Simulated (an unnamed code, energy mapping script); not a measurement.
# CrTe in the NiAs structure: energy mapping under PBE+U (3.5 eV), part 2 of 2

Wanted: the magnetic order of CrTe in the NiAs structure, its couplings and an estimate of its ordering temperature, by PBE+U (3.5 eV).

PBE with U = 3.5 eV on Cr d, ortho-atomic projectors; plane waves, U on orthogonalised atomic orbitals unless named otherwise, collinear spin, no spin–orbit coupling.

So far. Step 4 (Parallel start in cell A (4 atoms)): The run ends ferromagnetic.

## Step 5: Run 2 (compensated +−; cell A, 4 atoms)

This order reverses 2 of the 2 neighbours at 3.23 Å and 0 of the 6 neighbours at 4.21 Å, counted for an average magnetic atom.

input.yaml reads:

```yaml
crystal:
  lattice:
    - [4.210589766, 2.9552e-05, 0.0]
    - [-2.105320476, 3.646462927, 0.0]
    - [0.0, 0.0, 6.457606841]
  atoms:
    - { symbol: Cr, position: [0.0, 0.0, 0.0], spin: 3.0 }
    - { symbol: Cr, position: [0.0, 0.0, 0.5], spin: -3.0 }
    - { symbol: Te, position: [0.333333333, 0.666666667, 0.25] }
    - { symbol: Te, position: [0.666666667, 0.333333333, 0.75] }
magnetization:
  spin_polarized: true
kpoints:
  mp_grid: { grid: [7, 7, 4] }
hamiltonian:
  xc: pbe
  hubbard:
    sites:
      - { species: Cr, l: d, u_eff: 3.5 }
      - { site: 0, l: d, u_eff: 3.5, starting_ns: [{ spin: up, occupation_matrix: cr1_major }, { spin: down, occupation_matrix: cr1_minor }] }
      - { site: 1, l: d, u_eff: 3.5, starting_ns: [{ spin: up, occupation_matrix: cr2_minor }, { spin: down, occupation_matrix: cr2_major }] }
    projectors: ortho-atomic
    occupation_matrices:
      cr1_major:
        matrix:
          - [0.98, 0.0, 0.0, 0.0, 0.0]
          - [0.0, 0.894, 0.0, 0.0, -0.067]
          - [0.0, 0.0, 0.894, -0.067, 0.0]
          - [0.0, 0.0, -0.067, 0.936, 0.0]
          - [0.0, -0.067, 0.0, 0.0, 0.936]
      cr1_minor:
        matrix:
          - [0.03, 0.0, 0.0, 0.0, 0.0]
          - [0.0, 0.073, 0.0, 0.0, 0.036]
          - [0.0, 0.0, 0.073, 0.036, 0.0]
          - [0.0, 0.0, 0.036, 0.05, 0.0]
          - [0.0, 0.036, 0.0, 0.0, 0.05]
      cr2_major:
        matrix:
          - [0.98, 0.0, 0.0, 0.0, 0.0]
          - [0.0, 0.894, 0.0, 0.0, 0.067]
          - [0.0, 0.0, 0.894, 0.067, 0.0]
          - [0.0, 0.0, 0.067, 0.936, 0.0]
          - [0.0, 0.067, 0.0, 0.0, 0.936]
      cr2_minor:
        matrix:
          - [0.03, 0.0, 0.0, 0.0, 0.0]
          - [0.0, 0.073, 0.0, 0.0, -0.036]
          - [0.0, 0.0, 0.073, -0.036, 0.0]
          - [0.0, 0.0, -0.036, 0.05, 0.0]
          - [0.0, -0.036, 0.0, 0.0, 0.05]
scf:
  occupations: { method: fermi_dirac, width: 0.05 }
output:
  eigenvalues: true
  write_density: true
  write_potential: true
  elf: true
  volumetric_format: npy
```

Launch:

```bash
$ dft run input.yaml --threads 4 --pin off --max-ram 8192MiB --backend cpu --events-out ev --progress --plain --runs-dir out
```

Numbers of over 12 decimals in the logs are rounded to 6 here.

The program printed:

```text
[...]
Crystal: 4 atoms, lattice volume = 99.149 Å³
Basis set: ecut = 420 eV, 1923 PW (Γ)
Bands: 40, of which v1, the nominal top of the filled ones, is band 30 counted from 1 (29 counted from 0)
Symmetry: 6 space group operations
k-points: 35 of 196
[...]
Starting moments: Σ|m| = 6 μB on 2 of 4 sites
[...]
SCF iter   1: F=—  HF=-20712.028136 eV  |F-HF|=—  |Δ(HF+E_count)|=         —  Δρ=3.87e-2 (↑3.87e-2 ↓3.87e-2)  dr2=4.69e0  dr2_m=5.64e-1  M=0.000 μB ∫|m|=8.036 μB  β_m=1.00  ethr=3.10e-3  ⟨swp⟩=5.7  Hψ=10706  notcnv=0  defer=39
[...]
SCF iter  14: F=-20712.451991 eV  HF=-20712.451991 eV  |F-HF|=1.95e-9  |Δ(HF+E_count)|=  1.09e-10  Δρ=2.04e-6 (↑2.04e-6 ↓1.21e-6)  dr2=8.15e-9  dr2_m=1.02e-9  M=-0.000 μB ∫|m|=9.014 μB  ethr=1.67e-10  ⟨swp⟩=8.9  Hψ=8010  notcnv=0
SCF 1 converged in 14 iterations: F = -20712.451991 eV  dr2 = 8.15e-9
[...]
SCF converged after 14 iterations
Magnetization: -0.0000 μB (30.0000 up, 30.0000 down)
Absolute magnetization: 9.0182 μB (∫|ρ↑−ρ↓|, with the PAW one-centre terms)
[...]
Per-site moments (μB) at R_I (Å): [(4.031978, 1.203764), (-4.032012, 1.203764), (-7.024623716857585e-7, 1.203764), (-7.024623718828842e-7, 1.203764)]
Free energy (F): -20712.451991 eV
[...]
Internal energy: -20712.418239 eV  (E = F + TS)
E sigma→0 (E₀):  -20712.435115 eV
Entropy (-TS):   -0.033751 eV (-8.438 meV/atom)
Fermi energy:    10.426920 eV
[...]
--- Specified on-site occupations, and those of the state reported ---
  electrons in the specified blocks: 9.8320 specified, 9.7905 found
[...]
--- Band table (eV; the first three rows and the last of 70) ---
  k-point 0 ↑: bands = [... 26 lower, 9.7556, 9.7556, 10.3514, 10.3916, 10.3916, 13.1698, 13.2812, 14.2990, ... 6 higher]
  k-point 1 ↑: bands = [... 26 lower, 9.3336, 9.3490, 9.3490, 10.8610, 10.8610, 13.1082, 13.9806, 14.1202, ... 6 higher]
  k-point 2 ↑: bands = [... 26 lower, 8.4973, 9.0931, 9.0931, 11.1918, 11.1918, 12.9955, 13.9115, 13.9115, ... 6 higher]
  k-point 34 ↓: bands = [... 26 lower, 7.9613, 8.2592, 8.5502, 9.9779, 10.4497, 13.0934, 14.2674, 14.5669, ... 6 higher]
Occupation matrices written to <dir>
```

It took 7 s on 4 threads of Arm Neoverse V1, shared host; peak memory 0.58 GiB; 26 s of CPU time.

Spin moment in the sphere by atom:

| atom | spin moment in the sphere (μB) |
| --- | --- |
| Cr1 | 4.03 |
| Cr2 | -4.03 |
| Te3 | 0.00 |
| Te4 | 0.00 |

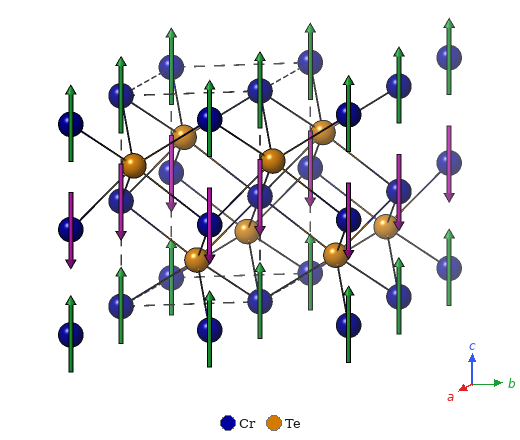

Spin moment in the sphere as arrows, the longest 4.03 μB. Up and down stand for the sign. Arrows give size and sign along the axis of quantisation, drawn up and down the page. The two directions have two colours. Bonds to atoms that aren't drawn are left out. 2×2×1 cells are drawn. Some periodic images of atoms are drawn too.

The run ends antiferromagnetic, 295.17 meV a magnetic atom above the parallel order of its cell (energies taken at zero occupation width, not the printed F).

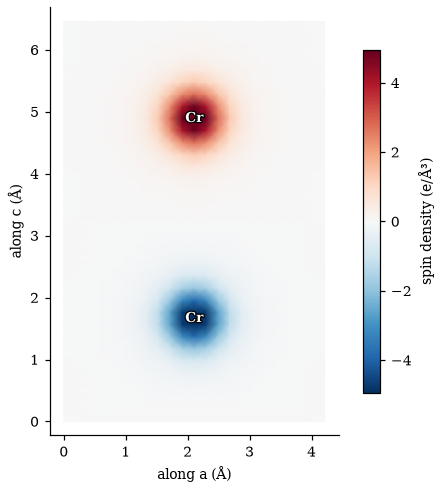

Spin density in the ac plane at fractional y = 0.000, with atoms of Cr within 0.2 Å of it. The map starts off the cell's origin, so that atoms lie inside it.

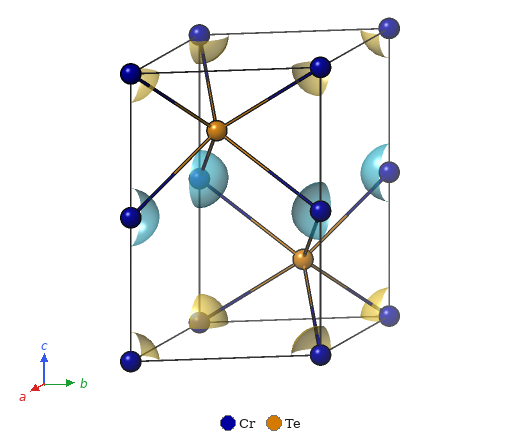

Surfaces of spin density = ±0.99 e/Å³, which hold about 50 % of the integral of its size. The two colours are the two signs. Bonds to atoms that aren't drawn are left out.

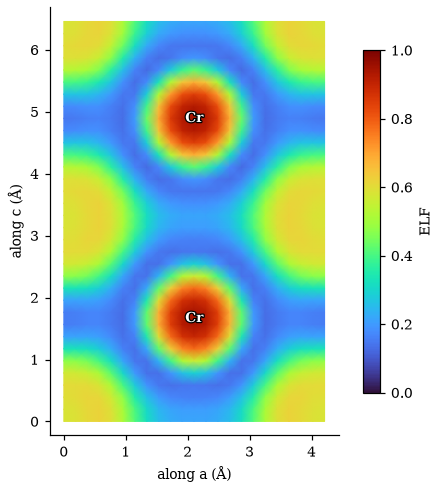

ELF in the ac plane at fractional y = 0.000, with atoms of Cr within 0.2 Å of it. It is the smooth field of the valence electrons, not physical close to the nuclei. The map starts off the cell's origin, so that atoms lie inside it.

## Step 6: Parallel start in cell B (8 atoms)

A new cell needs its own zero of energy.

Edit input.yaml of step 5 so:

```diff
@@ -2,10 +2,14 @@
   lattice:
-    - [4.210589766, 2.9552e-05, 0.0]
-    - [-2.105320476, 3.646462927, 0.0]
-    - [0.0, 0.0, 6.457606841]
+    - [-4.210589766, -2.9552e-05, 0.0]
+    - [0.0, 0.0, -6.457606841]
+    - [5.1186e-05, -7.292955406, 0.0]
   atoms:
+    - { symbol: Cr, position: [0.5, 0.0, 0.5], spin: 3.0 }
     - { symbol: Cr, position: [0.0, 0.0, 0.0], spin: 3.0 }
-    - { symbol: Cr, position: [0.0, 0.0, 0.5], spin: -3.0 }
-    - { symbol: Te, position: [0.333333333, 0.666666667, 0.25] }
-    - { symbol: Te, position: [0.666666667, 0.333333333, 0.75] }
+    - { symbol: Cr, position: [0.5, 0.5, 0.5], spin: 3.0 }
+    - { symbol: Cr, position: [0.0, 0.5, 0.0], spin: 3.0 }
+    - { symbol: Te, position: [0.500000001, 0.75, 0.166666666] }
+    - { symbol: Te, position: [0.0, 0.75, 0.666666666] }
+    - { symbol: Te, position: [0.0, 0.25, 0.333333334] }
+    - { symbol: Te, position: [0.499999999, 0.25, 0.833333334] }
 magnetization:
@@ -13,3 +17,3 @@
 kpoints:
-  mp_grid: { grid: [7, 7, 4] }
+  mp_grid: { grid: [6, 4, 4] }
 hamiltonian:
@@ -20,3 +24,5 @@
       - { site: 0, l: d, u_eff: 3.5, starting_ns: [{ spin: up, occupation_matrix: cr1_major }, { spin: down, occupation_matrix: cr1_minor }] }
-      - { site: 1, l: d, u_eff: 3.5, starting_ns: [{ spin: up, occupation_matrix: cr2_minor }, { spin: down, occupation_matrix: cr2_major }] }
+      - { site: 1, l: d, u_eff: 3.5, starting_ns: [{ spin: up, occupation_matrix: cr1_major }, { spin: down, occupation_matrix: cr1_minor }] }
+      - { site: 2, l: d, u_eff: 3.5, starting_ns: [{ spin: up, occupation_matrix: cr2_major }, { spin: down, occupation_matrix: cr2_minor }] }
+      - { site: 3, l: d, u_eff: 3.5, starting_ns: [{ spin: up, occupation_matrix: cr2_major }, { spin: down, occupation_matrix: cr2_minor }] }
     projectors: ortho-atomic
@@ -55,5 +61 @@
   eigenvalues: true
-  write_density: true
-  write_potential: true
-  elf: true
-  volumetric_format: npy
```

The program printed:

```text
[...]
Crystal: 8 atoms, lattice volume = 198.298 Å³
Basis set: ecut = 420 eV, 3855 PW (Γ)
Bands: 80, of which v1, the nominal top of the filled ones, is band 60 counted from 1 (59 counted from 0)
Symmetry: 8 space group operations
k-points: 42 of 96
[...]
Starting moments: Σ|m| = 12 μB on 4 of 8 sites
[...]
k-point 0 ↑: bands = [... 56 lower, 8.1010, 8.1036, 8.1284, 8.3622, 8.5302, 8.5345, 8.5490, 9.2870, ... 16 higher]
  k-point 1 ↑: bands = [... 56 lower, 8.1347, 8.2144, 8.3987, 8.5293, 8.5400, 8.5685, 8.7545, 9.0708, ... 16 higher]
  k-point 2 ↑: bands = [... 56 lower, 8.2277, 8.2277, 8.4165, 8.4165, 8.5303, 8.5303, 9.1161, 9.1161, ... 16 higher]
  k-point 41 ↓: bands = [... 56 lower, 13.7834, 13.7834, 13.7834, 13.7834, 14.5013, 14.5013, 14.5013, 14.5013, ... 16 higher]
Occupation matrices written to <dir>
[key lines of the parts left out:]
SCF converged after 13 iterations
Magnetization: 16.0006 μB (68.0003 up, 51.9997 down)
Free energy (F): -41426.072020 eV
Fermi energy:    10.428215 eV
```

The job ended after 27 s (4 threads; peak memory 1.4 GiB).

The run ends ferromagnetic. For each magnetic atom its energy differs from the parallel run of the first cell by -2.29 meV, an error that one common reference would have brought in.

## Step 7: Run 4 (compensated +−−+; cell B, 8 atoms)

This order reverses 2 of the 2 neighbours at 3.23 Å and 4 of the 6 neighbours at 4.21 Å, counted for an average magnetic atom.

Edit input.yaml of step 6 so:

```diff
@@ -7,4 +7,4 @@
     - { symbol: Cr, position: [0.5, 0.0, 0.5], spin: 3.0 }
-    - { symbol: Cr, position: [0.0, 0.0, 0.0], spin: 3.0 }
-    - { symbol: Cr, position: [0.5, 0.5, 0.5], spin: 3.0 }
+    - { symbol: Cr, position: [0.0, 0.0, 0.0], spin: -3.0 }
+    - { symbol: Cr, position: [0.5, 0.5, 0.5], spin: -3.0 }
     - { symbol: Cr, position: [0.0, 0.5, 0.0], spin: 3.0 }
@@ -24,4 +24,4 @@
       - { site: 0, l: d, u_eff: 3.5, starting_ns: [{ spin: up, occupation_matrix: cr1_major }, { spin: down, occupation_matrix: cr1_minor }] }
-      - { site: 1, l: d, u_eff: 3.5, starting_ns: [{ spin: up, occupation_matrix: cr1_major }, { spin: down, occupation_matrix: cr1_minor }] }
-      - { site: 2, l: d, u_eff: 3.5, starting_ns: [{ spin: up, occupation_matrix: cr2_major }, { spin: down, occupation_matrix: cr2_minor }] }
+      - { site: 1, l: d, u_eff: 3.5, starting_ns: [{ spin: up, occupation_matrix: cr1_minor }, { spin: down, occupation_matrix: cr1_major }] }
+      - { site: 2, l: d, u_eff: 3.5, starting_ns: [{ spin: up, occupation_matrix: cr2_minor }, { spin: down, occupation_matrix: cr2_major }] }
       - { site: 3, l: d, u_eff: 3.5, starting_ns: [{ spin: up, occupation_matrix: cr2_major }, { spin: down, occupation_matrix: cr2_minor }] }
```

The program printed:

```text
[...]
Crystal: 8 atoms, lattice volume = 198.298 Å³
Basis set: ecut = 420 eV, 3855 PW (Γ)
Bands: 80, of which v1, the nominal top of the filled ones, is band 60 counted from 1 (59 counted from 0)
Symmetry: 4 space group operations
k-points: 42 of 96
[...]
Starting moments: Σ|m| = 12 μB on 4 of 8 sites
[...]
k-point 1 ↑: bands = [... 56 lower, 9.0442, 9.4861, 10.5120, 10.6357, 10.7306, 11.0485, 13.1022, 13.1731, ... 16 higher]
  k-point 2 ↑: bands = [... 56 lower, 8.9323, 8.9323, 10.6979, 10.6979, 10.7720, 10.7720, 13.4186, 13.4186, ... 16 higher]
  k-point 41 ↓: bands = [... 56 lower, 8.8524, 8.8524, 10.2938, 10.2938, 10.4579, 10.4579, 12.8462, 12.8462, ... 16 higher]
Occupation matrices written to <dir>
[key lines of the parts left out:]
SCF converged after 13 iterations
Magnetization: 0.0000 μB (60.0000 up, 60.0000 down)
Free energy (F): -41425.528848 eV
Fermi energy:    10.414502 eV
```

Elapsed: 15 s, on 4 threads; peak memory 1.3 GiB; 58 s of CPU time.

The run ends antiferromagnetic, 136.97 meV a magnetic atom above the parallel order of its cell (energies taken at zero occupation width, not the printed F).

## Step 8: The fit

Each energy difference is a sum of couplings weighted by the pairs that the order reverses. A few near shells are fitted to the differences by least squares. Energies are those extrapolated to zero occupation width, not the free energies F.

The orders side by side; each is measured from the parallel order in the same cell and on the same mesh:

| order | atoms | energy (meV a magnetic atom) | moments (μB) | moments kept as typed | opposed neighbours at 3.23, 4.21 Å |
| --- | --- | --- | --- | --- | --- |
| parallel in cell A | 4 | 0.00 | 4.04 | yes | 0, 0 |
| compensated +− in cell A | 4 | 295.17 | 4.03 | yes | 2, 0 |
| parallel in cell B | 8 | 0.00 | 4.04 | yes | 0, 0 |
| compensated +−−+ in cell B | 8 | 136.97 | 4.02 | yes | 2, 4 |

Fitted to E = −Σ J e·e over ordered pairs of unit vectors (J > 0 favours parallel moments):

| pair | distance (Å) | neighbours | J (meV) |
| --- | --- | --- | --- |
| Cr–Cr | 3.23 | 2 | 73.8 |
| Cr–Cr | 4.21 | 6 | -19.8 |

These orders cannot tell some unfitted shells from fitted ones: the value at 3.23 Å holds J(3.23) + 6 J(5.31) and the value at 4.21 Å holds J(4.21) − 2 J(5.31); other unfitted shells add to the values wholly or in part. No temperature is drawn.

## Step 9: Results

```json
{"lowest order tried": "parallel", "largest fitted value (a combination of shells), Cr–Cr at 3.23 Å": "73.8 meV"}
```

**Reading.** Of the orders tried, CrTe in the NiAs structure prefers parallel moments under PBE+U (3.5 eV). Orders that were not tried, spirals among them, may lie lower. The largest fitted value is 74 meV, at 3.23 Å. It is a combination of shells that these orders cannot split, so neither its size nor its sign can be laid on that pair alone. The orders also reverse pairs at 5.31 Å, which are not fitted, so the fitted values hold their part too. No fitted order reverses the pairs at 6.46 Å, so their coupling is unknown and is set to zero in the model. 2 energy differences fix 2 couplings with none to spare, so the fit tests nothing. In the fitted orders moments change by up to 0.4 % against the parallel run of the same cell, so their size stays put. Every order is gapless on its mesh at this level. In a metal exchange reaches farther, and a short model of fixed moments is less apt. With a near shell that the orders cannot separate, no temperature is given. The cell was built from a prototype and relaxed; a distortion that needs a larger cell, or another structure that the compound may prefer, is not captured.

[Logs and program files are shortened in this print: banners, set-up blocks, solver, clock and traceback lines can be left out without a mark of their own.]

[Logs are printed without paths, hosts, clocks, repeated set-up lines and the standing remarks that a program may print on its own settings, such as how far it seeks lower states.]

[Hosts, paths, dates, database ids (printed as entryN), source tags and the programs' standing remarks are cut or masked in the printed files.]

[Where a cell is said to come from a database of computed structures, the database is the Materials Project.]
